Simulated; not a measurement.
# C₄H₉NO: what the fields show

```json
{"atom": "C", "x (Å)": "-1.0950", "y (Å)": "-1.2037", "z (Å)": "-0.0044"}
{"atom": "C", "x (Å)": "0.1086", "y (Å)": "-0.2961", "z (Å)": "-0.2247"}
{"atom": "C", "x (Å)": "0.0142", "y (Å)": "0.4382", "z (Å)": "-1.5563"}
{"atom": "C", "x (Å)": "0.1744", "y (Å)": "0.7243", "z (Å)": "0.9008"}
{"atom": "N", "x (Å)": "1.2993", "y (Å)": "0.6951", "z (Å)": "1.6572"}
{"atom": "O", "x (Å)": "-0.7230", "y (Å)": "1.5145", "z (Å)": "1.1077"}
{"atom": "H", "x (Å)": "-1.0149", "y (Å)": "-1.7583", "z (Å)": "0.9335"}
{"atom": "H", "x (Å)": "-1.1837", "y (Å)": "-1.9242", "z (Å)": "-0.8207"}
{"atom": "H", "x (Å)": "-2.0069", "y (Å)": "-0.6052", "z (Å)": "0.0331"}
{"atom": "H", "x (Å)": "1.0209", "y (Å)": "-0.9038", "z (Å)": "-0.2159"}
{"atom": "H", "x (Å)": "-0.0686", "y (Å)": "-0.2747", "z (Å)": "-2.3799"}
{"atom": "H", "x (Å)": "0.8914", "y (Å)": "1.0647", "z (Å)": "-1.7340"}
{"atom": "H", "x (Å)": "-0.8678", "y (Å)": "1.0812", "z (Å)": "-1.5621"}
{"atom": "H", "x (Å)": "1.3887", "y (Å)": "1.3539", "z (Å)": "2.4115"}
{"atom": "H", "x (Å)": "2.0407", "y (Å)": "0.0433", "z (Å)": "1.4834"}
```

Geometry: PBE0-D4/def2-TZVP.

The calculation used an electronic-structure code, RKS PBE0-D4/def2-TZVPP.

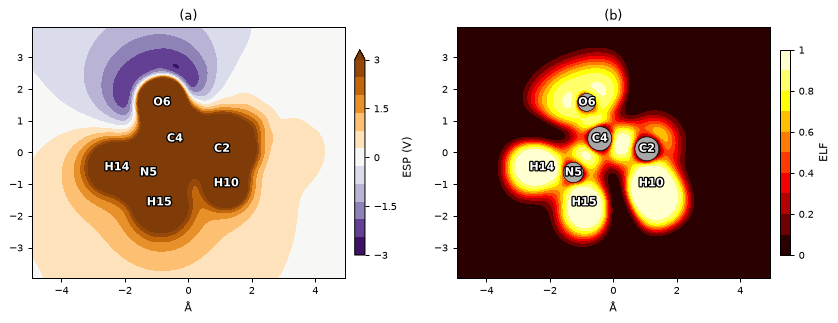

Figure 1. (a) electrostatic potential; (b) electron localisation function on the plane of atoms C2, C4 and O6. Grey discs cover the atomic cores in the ELF map.

### Describe what can be read from this map.

- Atoms in the plane: C, N, O and H.
- C–O (1.21 Å): the ELF peaks at about 0.85 between the atoms (a multiple bond).
- C–N (1.36 Å): the ELF peaks at about 0.90 between the atoms; localised, covalent bonding.
- C–C (1.52 Å): the ELF peaks at about 0.95 between the atoms (a covalent bond).
- N–H (1.00 Å): the ELF climbs to about 1 towards the hydrogen, as it does in any bond to H; a covalent bond by its length.
- C–H (1.10 Å): the ELF climbs to about 1 towards the hydrogen; an ordinary covalent bond to hydrogen.
- The ELF also peaks beside O6, away from the bonds: lone-pair regions.
- In this plane, outside the dense part of the molecule, the potential is most negative (−2.5 V) near O6.

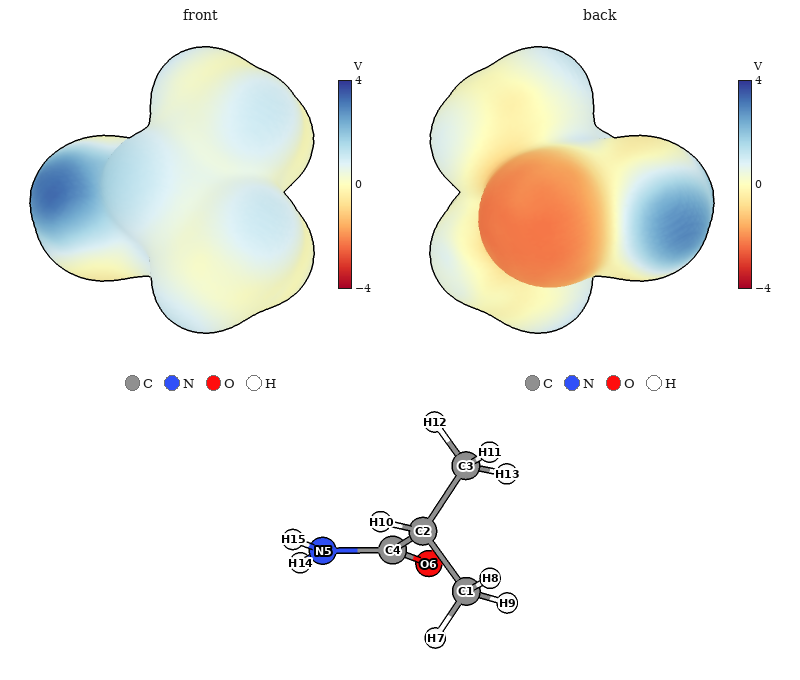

Figure 2. The electrostatic potential painted on the density surface at 0.004 e/bohr³, seen from the front and from behind; the colour scale runs from red (negative) to blue (positive). The bare structure is drawn below in the same view.

### Describe the electrostatic potential map.

The most negative region (about −2.2 V) lies over O6, the most positive (about +3.1 V) over H15. O6 is a likely acceptor of a hydrogen bond.

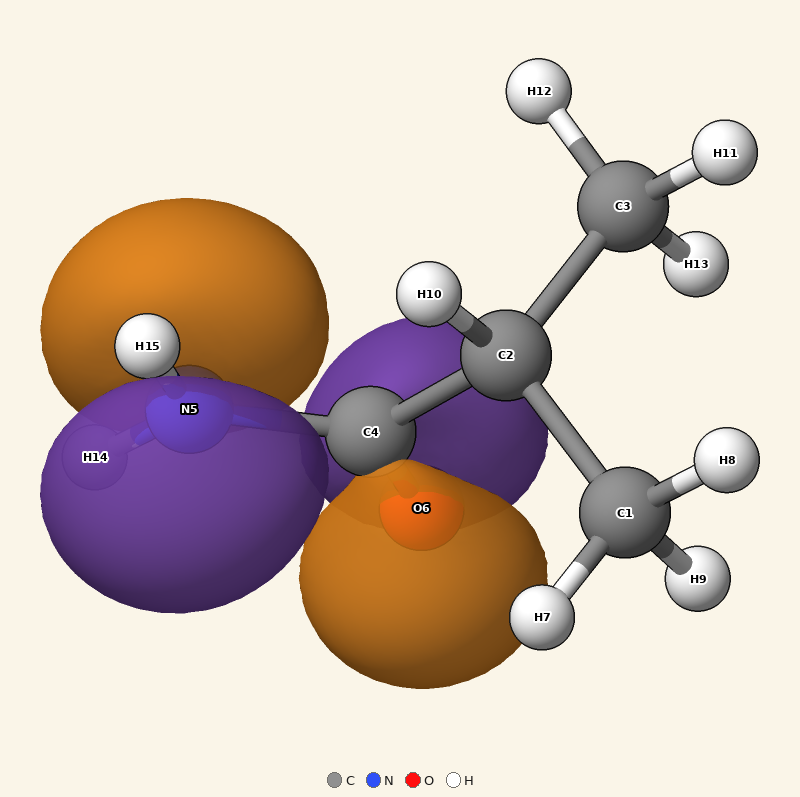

Figure 3. The HOMO−1 at ±0.1 Å⁻³ᐟ² (orange and purple are the two phases), seen at a tilt.

### Describe this orbital and give its energy.

It lies mainly on N5 (about 45 %), O6 (about 35 %) and C4 (about 10 %); largely a combination of lone pairs on N5 and O6. Its energy is −7.83 eV.

Timing: the PBE0-D4/def2-TZVPP single point behind this (15 atoms in its input) needed 1.9 s (wall time) on one NVIDIA H100 GPU, with 2 threads of AMD EPYC 7R13. Launch command: `dft run in.yaml --threads 2 --pin off --events-out ev --progress --plain --max-ram 22528MiB --backend cuda --devices 0, --max-vram 18GiB`. The host and GPU were shared with other jobs. The program was a development build.
